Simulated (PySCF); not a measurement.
# C₃H₈OSi: core binding energies at several levels of theory, part 2 of 4

PySCF 2.14.0. Atoms count from 0. The steps go on from the part before.

## 5. Core holes by ΔSCF: PBE0, X2C

The job: settings as JSON, then the geometry in Å.

```
{"job": {"kind": "xps", "xc": "PBE0"}, "charge": 0, "multiplicity": 1}
C     -2.217492     0.051106    -0.264867
Si    -0.625534     0.190195     0.704658
C      0.821883    -0.314039    -0.490518
C      2.253691    -0.053477    -0.101154
O      0.531359    -0.848338    -1.539022
H     -2.235822     0.798925    -1.071821
H     -3.102480     0.199644     0.371274
H     -2.269973    -0.944373    -0.729873
H     -0.385510     1.570284     1.236353
H     -0.590040    -0.749952     1.871107
H      2.934750    -0.540495    -0.813297
H      2.437536     1.034051    -0.100438
H      2.449919    -0.408765     0.923387
```

Method: delta-SCF UKS PBE0, pcX-2 on the ionised atom, pcseg-1 elsewhere, spin-free X2C.

What it wrote:

```text
ground state, core basis on atom 0 (C), 145 functions
  cycle   1  E = -483.98465687  |g| = 7.50e-01
  cycle   2  E = -483.56461630  |g| = 1.61e+00
  cycle   3  E = -484.10084588  |g| = 1.56e-01
  cycle   4  E = -484.10599318  |g| = 6.05e-02
  cycle   5  E = -484.10682482  |g| = 8.49e-03
  cycle   6  E = -484.10684273  |g| = 2.98e-03
  cycle   7  E = -484.10684475  |g| = 8.18e-04
  cycle   8  E = -484.10684601  |g| = 1.79e-04
  E(ground) = -484.10713854 Eh
hole in C 1s of atom 0
  cycle   1  E = -472.89619844  |g| = 1.51e+00
  cycle   2  E = -472.60423958  |g| = 1.54e+00
  cycle   3  E = -473.43297573  |g| = 2.30e-01
  cycle   4  E = -473.45389139  |g| = 5.01e-02
  cycle   5  E = -473.45467003  |g| = 3.36e-02
  cycle   6  E = -473.45509822  |g| = 9.91e-03
  cycle   7  E = -473.45514254  |g| = 2.23e-03
  cycle   8  E = -473.45514755  |g| = 7.03e-04
  cycle   9  E = -473.45514858  |g| = 2.37e-04
  E(ion) = -473.45538369 Eh   <S^2> = 0.7626   hole on atom = 1.000   binding energy = 289.849 eV
ground state, core basis on atom 1 (Si), 156 functions
  cycle   1  E = -484.17354862  |g| = 2.08e-01
  cycle   2  E = -484.17359683  |g| = 2.49e-02
  cycle   3  E = -484.17357441  |g| = 2.24e-02
  cycle   4  E = -484.17365343  |g| = 9.77e-03
  cycle   5  E = -484.17367120  |g| = 1.36e-03
  cycle   6  E = -484.17367075  |g| = 1.44e-04
  E(ground) = -484.17397295 Eh
hole in Si 1s of atom 1
  cycle   1  E = -415.31967203  |g| = 4.39e+00
  cycle   2  E = -415.64532920  |g| = 1.96e+00
  cycle   3  E = -416.07662377  |g| = 8.36e-01
  cycle   4  E = -416.28290932  |g| = 5.50e-01
  cycle   5  E = -416.39386354  |g| = 1.31e-01
  cycle   6  E = -416.40172687  |g| = 2.36e-02
  cycle   7  E = -416.40200019  |g| = 7.64e-03
  cycle   8  E = -416.40203449  |g| = 8.66e-04
  cycle   9  E = -416.40203498  |g| = 3.42e-04
  E(ion) = -416.40237339 Eh   <S^2> = 0.7520   hole on atom = 1.000   binding energy = 1844.159 eV
hole in Si 2p of atom 1
  cycle   1  E = -479.93004198  |g| = 1.23e+00
  cycle   2  E = -479.90508996  |g| = 1.01e+00
  cycle   3  E = -480.18744507  |g| = 4.17e-01
  cycle   4  E = -480.25264410  |g| = 1.48e-01
  cycle   5  E = -480.26033829  |g| = 3.94e-02
  cycle   6  E = -480.26112426  |g| = 8.83e-03
  cycle   7  E = -480.26116807  |g| = 1.06e-03
  cycle   8  E = -480.26116905  |g| = 4.78e-04
  E(ion) = -480.26149376 Eh   <S^2> = 0.7528   hole on atom = 1.002   binding energy = 106.464 eV
  2p3/2 = 106.275 eV   2p1/2 = 106.891 eV
ground state, core basis on atom 2 (C), 145 functions
  cycle   1  E = -484.11310031  |g| = 6.21e-02
  cycle   2  E = -484.11291455  |g| = 4.03e-02
  cycle   3  E = -484.11295156  |g| = 3.96e-02
  cycle   4  E = -484.11324311  |g| = 6.39e-03
  cycle   5  E = -484.11325485  |g| = 4.21e-04
  E(ground) = -484.11339174 Eh
hole in C 1s of atom 2
  cycle   1  E = -472.80863445  |g| = 1.51e+00
  cycle   2  E = -470.71458385  |g| = 2.22e+00
  cycle   3  E = -473.06420919  |g| = 7.36e-01
  cycle   4  E = -473.27609373  |g| = 4.80e-01
  cycle   5  E = -473.34762521  |g| = 2.12e-01
  cycle   6  E = -473.36420357  |g| = 5.19e-02
  cycle   7  E = -473.36565603  |g| = 1.06e-02
  cycle   8  E = -473.36581983  |g| = 5.38e-03
  cycle   9  E = -473.36591603  |g| = 3.81e-03
  cycle  10  E = -473.36601069  |g| = 1.48e-03
  cycle  11  E = -473.36602259  |g| = 4.08e-04
  E(ion) = -473.36619583 Eh   <S^2> = 0.8045   hole on atom = 1.000   binding energy = 292.446 eV
ground state, core basis on atom 3 (C), 145 functions
  cycle   1  E = -484.10712440  |g| = 5.94e-02
  cycle   2  E = -484.10709065  |g| = 2.17e-02
  cycle   3  E = -484.10706126  |g| = 2.55e-02
  cycle   4  E = -484.10718640  |g| = 6.43e-03
  cycle   5  E = -484.10719452  |g| = 2.56e-04
  E(ground) = -484.10733790 Eh
hole in C 1s of atom 3
  cycle   1  E = -472.87854359  |g| = 1.51e+00
  cycle   2  E = -472.41656064  |g| = 1.69e+00
  cycle   3  E = -473.33163504  |g| = 5.00e-01
  cycle   4  E = -473.36740229  |g| = 4.04e-01
  cycle   5  E = -473.42956942  |g| = 2.72e-02
  cycle   6  E = -473.42989021  |g| = 8.81e-03
  cycle   7  E = -473.42993529  |g| = 2.44e-03
  cycle   8  E = -473.42994057  |g| = 1.07e-03
  cycle   9  E = -473.42994193  |g| = 4.56e-04
  E(ion) = -473.43007907 Eh   <S^2> = 0.7629   hole on atom = 1.000   binding energy = 290.543 eV
ground state, core basis on atom 4 (O), 145 functions
  cycle   1  E = -484.13514178  |g| = 9.19e-02
  cycle   2  E = -484.13470742  |g| = 5.72e-02
  cycle   3  E = -484.13458220  |g| = 6.37e-02
  cycle   4  E = -484.13531725  |g| = 4.79e-03
  cycle   5  E = -484.13532138  |g| = 4.55e-04
  E(ground) = -484.13544874 Eh
hole in O 1s of atom 4
  cycle   1  E = -463.56148381  |g| = 2.23e+00
  cycle   2  E = -463.07257897  |g| = 2.17e+00
  cycle   3  E = -464.33176391  |g| = 3.76e-01
  cycle   4  E = -464.37422340  |g| = 2.06e-01
  cycle   5  E = -464.39816678  |g| = 5.03e-02
  cycle   6  E = -464.39915025  |g| = 7.78e-03
  cycle   7  E = -464.39918648  |g| = 2.77e-03
  cycle   8  E = -464.39919135  |g| = 1.02e-03
  cycle   9  E = -464.39919233  |g| = 3.48e-04
  E(ion) = -464.39931078 Eh   <S^2> = 0.7607   hole on atom = 1.000   binding energy = 537.048 eV
```

It took 42 s on 1 thread of Arm Neoverse V1, shared host; peak memory 0.58 GiB.

The holes in one table. −ε is the ground-state orbital energy:

| hole | stands for | environment | ΔSCF (eV; 2p as the shell's mean) | −ε (eV) | ⟨S²⟩ |
| --- | --- | --- | --- | --- | --- |
| C1s on C0 | C0 | methyl carbon bonded to Si | 289.85 | 278.1 | 0.763 |
| Si1s on Si1 | Si1 | silicon bonded to 2 C, 2 H | 1844.16 | 1806.6 | 0.752 |
| Si2p on Si1 | Si1 | silicon bonded to 2 C, 2 H | 106.48 | 99.5 | 0.753 |
| C1s on C2 | C2 | carbonyl carbon | 292.45 | 280.6 | 0.804 |
| C1s on C3 | C3 | methyl carbon α to a carbonyl | 290.54 | 278.6 | 0.763 |
| O1s on O4 | O4 | carbonyl oxygen | 537.05 | 523.0 | 0.761 |

With the spin-orbit splitting: Si1 2p3/2 106.27, 2p1/2 106.89 eV. The table gives each 2p level as the mean over the whole 2p shell (two parts 2p3/2, one part 2p1/2), which differs a little from the single hole in the log.

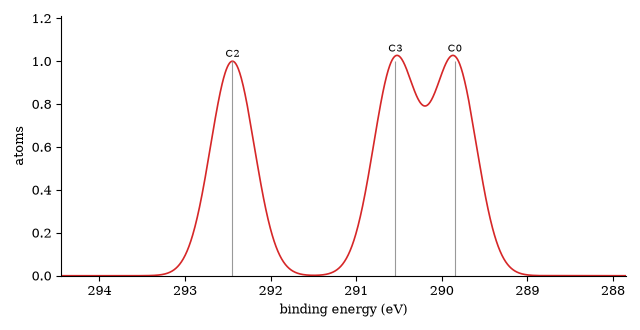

The C1s photoelectron lines, weighted by the number of atoms. Lines are broadened to a width of 0.60 eV (Gaussian).

## 6. Core-electron binding energies: PBE, X2C

Settings changed since step 5:

```diff
@@ -1,2 +1,2 @@
-{"job": {"kind": "xps", "xc": "PBE0"}, "charge": 0, "multiplicity": 1}
+{"job": {"kind": "xps", "xc": "PBE"}, "charge": 0, "multiplicity": 1}
 C     -2.217492     0.051106    -0.264867
```

Level: delta-SCF UKS PBE, pcX-2 on the ionised atom, pcseg-1 elsewhere, spin-free X2C.

What it wrote:

```text
ground state, core basis on atom 0 (C), 145 functions
  cycle   1  E = -483.90318119  |g| = 8.58e-01
  cycle   2  E = -482.59668947  |g| = 2.48e+00
  cycle   3  E = -484.02427467  |g| = 4.11e-01
  cycle   4  E = -484.06213210  |g| = 1.50e-01
  cycle   5  E = -484.06682497  |g| = 3.20e-02
  cycle   6  E = -484.06719263  |g| = 1.03e-02
  cycle   7  E = -484.06721659  |g| = 2.84e-03
  cycle   8  E = -484.06721758  |g| = 5.77e-04
  cycle   9  E = -484.06721708  |g| = 1.49e-04
  E(ground) = -484.06760056 Eh
hole in C 1s of atom 0
  cycle   1  E = -472.86814578  |g| = 1.52e+00
  cycle   2  E = -471.70254971  |g| = 2.09e+00
  cycle   3  E = -473.33609411  |g| = 4.46e-01
  cycle   4  E = -473.28284465  |g| = 5.84e-01
  cycle   5  E = -473.41565506  |g| = 1.71e-01
  cycle   6  E = -473.42773027  |g| = 4.92e-02
  cycle   7  E = -473.42902779  |g| = 8.74e-03
  cycle   8  E = -473.42907555  |g| = 2.25e-03
  cycle   9  E = -473.42907687  |g| = 8.89e-04
  cycle  10  E = -473.42907878  |g| = 3.27e-04
  E(ion) = -473.42938007 Eh   <S^2> = 0.7603   hole on atom = 1.000   binding energy = 289.481 eV
ground state, core basis on atom 1 (Si), 156 functions
  cycle   1  E = -484.13445214  |g| = 2.66e-01
  cycle   2  E = -484.13445619  |g| = 4.06e-02
  cycle   3  E = -484.13413708  |g| = 5.09e-02
  cycle   4  E = -484.13442846  |g| = 3.21e-02
  cycle   5  E = -484.13462965  |g| = 3.26e-03
  cycle   6  E = -484.13463101  |g| = 5.87e-04
  cycle   7  E = -484.13463248  |g| = 1.15e-04
  E(ground) = -484.13501922 Eh
hole in Si 1s of atom 1
  cycle   1  E = -415.31562741  |g| = 4.42e+00
  cycle   2  E = -414.78134623  |g| = 2.57e+00
  cycle   3  E = -415.21707221  |g| = 1.53e+00
  cycle   4  E = -416.08976109  |g| = 8.88e-01
  cycle   5  E = -416.33923153  |g| = 3.74e-01
  cycle   6  E = -416.40348294  |g| = 8.70e-02
  cycle   7  E = -416.40684803  |g| = 3.39e-02
  cycle   8  E = -416.40752349  |g| = 5.50e-03
  cycle   9  E = -416.40753386  |g| = 2.26e-03
  cycle  10  E = -416.40753699  |g| = 5.13e-04
  cycle  11  E = -416.40753799  |g| = 8.80e-05
  E(ion) = -416.40796955 Eh   <S^2> = 0.7515   hole on atom = 1.000   binding energy = 1842.947 eV
hole in Si 2p of atom 1
  cycle   1  E = -479.90206136  |g| = 1.24e+00
  cycle   2  E = -479.31720601  |g| = 1.53e+00
  cycle   3  E = -479.92842329  |g| = 8.38e-01
  cycle   4  E = -480.20882049  |g| = 2.58e-01
  cycle   5  E = -480.22896965  |g| = 1.16e-01
  cycle   6  E = -480.23598942  |g| = 3.34e-02
  cycle   7  E = -480.23658376  |g| = 7.45e-03
  cycle   8  E = -480.23660715  |g| = 2.48e-03
  cycle   9  E = -480.23661068  |g| = 5.72e-04
  cycle  10  E = -480.23661052  |g| = 1.13e-04
  E(ion) = -480.23702460 Eh   <S^2> = 0.7518   hole on atom = 1.002   binding energy = 106.070 eV
  2p3/2 = 105.880 eV   2p1/2 = 106.503 eV
ground state, core basis on atom 2 (C), 145 functions
  cycle   1  E = -484.07231031  |g| = 7.74e-02
  cycle   2  E = -484.07142951  |g| = 7.20e-02
  cycle   3  E = -484.07129881  |g| = 7.94e-02
  cycle   4  E = -484.07247663  |g| = 1.70e-02
  cycle   5  E = -484.07255311  |g| = 1.88e-03
  cycle   6  E = -484.07255309  |g| = 2.85e-04
  E(ground) = -484.07270374 Eh
hole in C 1s of atom 2
  cycle   1  E = -472.78548999  |g| = 1.52e+00
  cycle   2  E = -469.95749887  |g| = 2.59e+00
  cycle   3  E = -472.91856472  |g| = 8.70e-01
  cycle   4  E = -473.09081144  |g| = 7.93e-01
  cycle   5  E = -473.29702506  |g| = 3.35e-01
  cycle   6  E = -473.33940186  |g| = 1.05e-01
  cycle   7  E = -473.34508260  |g| = 2.13e-02
  cycle   8  E = -473.34536052  |g| = 4.50e-03
  cycle   9  E = -473.34537847  |g| = 1.95e-03
  cycle  10  E = -473.34538029  |g| = 1.03e-03
  cycle  11  E = -473.34538179  |g| = 5.00e-04
  cycle  12  E = -473.34538190  |g| = 1.55e-04
  E(ion) = -473.34558778 Eh   <S^2> = 0.7739   hole on atom = 1.000   binding energy = 291.900 eV
ground state, core basis on atom 3 (C), 145 functions
  cycle   1  E = -484.06718040  |g| = 7.39e-02
  cycle   2  E = -484.06692557  |g| = 4.07e-02
  cycle   3  E = -484.06634967  |g| = 6.76e-02
  cycle   4  E = -484.06721728  |g| = 1.50e-02
  cycle   5  E = -484.06726784  |g| = 8.12e-04
  cycle   6  E = -484.06726732  |g| = 1.81e-04
  E(ground) = -484.06743298 Eh
hole in C 1s of atom 3
  cycle   1  E = -472.85123653  |g| = 1.52e+00
  cycle   2  E = -471.56671508  |g| = 2.24e+00
  cycle   3  E = -473.13474660  |g| = 8.08e-01
  cycle   4  E = -473.20011628  |g| = 7.15e-01
  cycle   5  E = -473.40324342  |g| = 6.44e-02
  cycle   6  E = -473.40488176  |g| = 3.00e-02
  cycle   7  E = -473.40532649  |g| = 9.70e-03
  cycle   8  E = -473.40537147  |g| = 2.62e-03
  cycle   9  E = -473.40537517  |g| = 3.68e-04
  E(ion) = -473.40553087 Eh   <S^2> = 0.7606   hole on atom = 1.000   binding energy = 290.125 eV
ground state, core basis on atom 4 (O), 145 functions
  cycle   1  E = -484.09509625  |g| = 1.15e-01
  cycle   2  E = -484.09318673  |g| = 1.06e-01
  cycle   3  E = -484.09225954  |g| = 1.28e-01
  cycle   4  E = -484.09532613  |g| = 7.93e-03
  cycle   5  E = -484.09533891  |g| = 1.39e-03
  cycle   6  E = -484.09534049  |g| = 1.97e-04
  E(ground) = -484.09548802 Eh
hole in O 1s of atom 4
  cycle   1  E = -463.53036601  |g| = 2.25e+00
  cycle   2  E = -461.78124041  |g| = 2.68e+00
  cycle   3  E = -463.99813897  |g| = 7.48e-01
  cycle   4  E = -464.09177028  |g| = 6.88e-01
  cycle   5  E = -464.36191712  |g| = 1.06e-01
  cycle   6  E = -464.36751907  |g| = 4.95e-02
  cycle   7  E = -464.36894781  |g| = 1.19e-02
  cycle   8  E = -464.36901950  |g| = 4.02e-03
  cycle   9  E = -464.36902908  |g| = 6.95e-04
  cycle  10  E = -464.36902972  |g| = 1.38e-04
  E(ion) = -464.36916632 Eh   <S^2> = 0.7587   hole on atom = 1.000   binding energy = 536.781 eV
```

Wall time 24 s (1 thread of Arm Neoverse V1, shared host); peak memory 0.53 GiB.

The holes in one table. −ε is the ground-state orbital energy:

| hole | stands for | environment | ΔSCF (eV; 2p as the shell's mean) | −ε (eV) | ⟨S²⟩ |
| --- | --- | --- | --- | --- | --- |
| C1s on C0 | C0 | methyl carbon bonded to Si | 289.48 | 268.9 | 0.760 |
| Si1s on Si1 | Si1 | silicon bonded to 2 C, 2 H | 1842.95 | 1783.3 | 0.752 |
| Si2p on Si1 | Si1 | silicon bonded to 2 C, 2 H | 106.09 | 93.9 | 0.752 |
| C1s on C2 | C2 | carbonyl carbon | 291.90 | 271.3 | 0.774 |
| C1s on C3 | C3 | methyl carbon α to a carbonyl | 290.13 | 269.3 | 0.761 |
| O1s on O4 | O4 | carbonyl oxygen | 536.78 | 510.6 | 0.759 |

With the spin-orbit splitting: Si1 2p3/2 105.88, 2p1/2 106.50 eV. The table gives each 2p level as the mean over the whole 2p shell (two parts 2p3/2, one part 2p1/2), which differs a little from the single hole in the log.

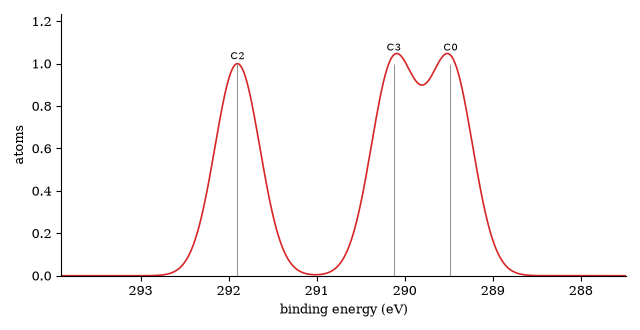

The C1s photoelectron lines, weighted by the number of atoms. Lines are broadened to a width of 0.60 eV (Gaussian).

[end of part 2 of 4]
